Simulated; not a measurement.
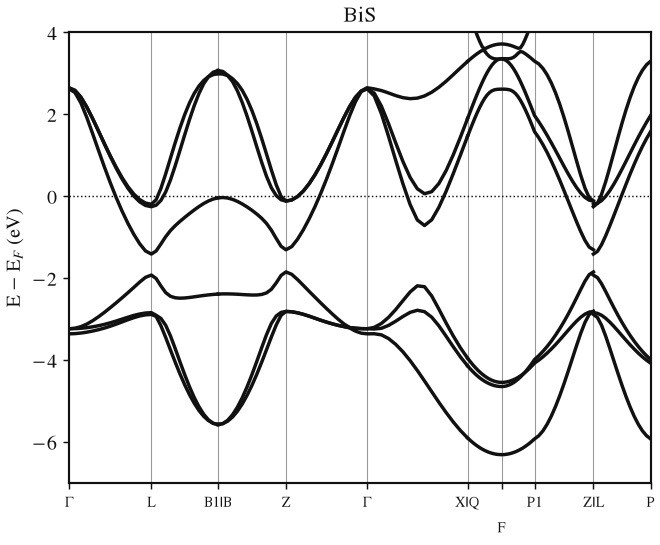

Band structure. Energies are counted from the Fermi level.

> What lattice type does the k path imply?

A rhombohedral lattice: the path Γ–L–B1|B–Z–Γ–X|Q–F–P1–Z|L–P runs through the special points of its Brillouin zone.

Calculation on BiS, space group R-3m (No. 166), 2 atoms in the primitive cell; a = 4.219 Å, c = 10.501 Å (hexagonal axes).

Method: PBE, built-in PAW, no spin polarisation, no spin-orbit coupling, 8×8×8 k mesh, 420 eV cutoff, Fermi-Dirac smearing of 0.05 eV.

> Metal, semiconductor or insulator?

A metal: bands cross the Fermi level along this path.

Spin-orbit coupling is left out, which matters for Bi. The cell was built by a generator and needn't be a form met in nature. Bands are joined in order of energy, so crossings between the computed points show as kinks or gaps. In reduced coordinates of the cell that was run, L is (0.5, 0, 0), B1 is (0.5, 0.247, −0.247), B is (0.753, 0.5, 0.247), Z is (0.5, 0.5, 0.5), X is (0.374, 0, −0.374), Q is (0.626, 0.374, 0), F is (0.5, 0.5, 0), P1 is (0.626, 0.626, 0.247) and P is (0.753, 0.374, 0.374).

Run time: the PBE band structure behind this (2 atoms in its input) took 3.2 s (wall time) on 2 threads of Arm Neoverse V1, with a peak memory of 0.35 GiB. Command: `dft run input.yaml --threads 2 --pin off --max-ram 5632MiB --backend cpu --events-out ev --progress --plain --runs-dir out`. The host was shared, so the time is rough. The program was a development build.
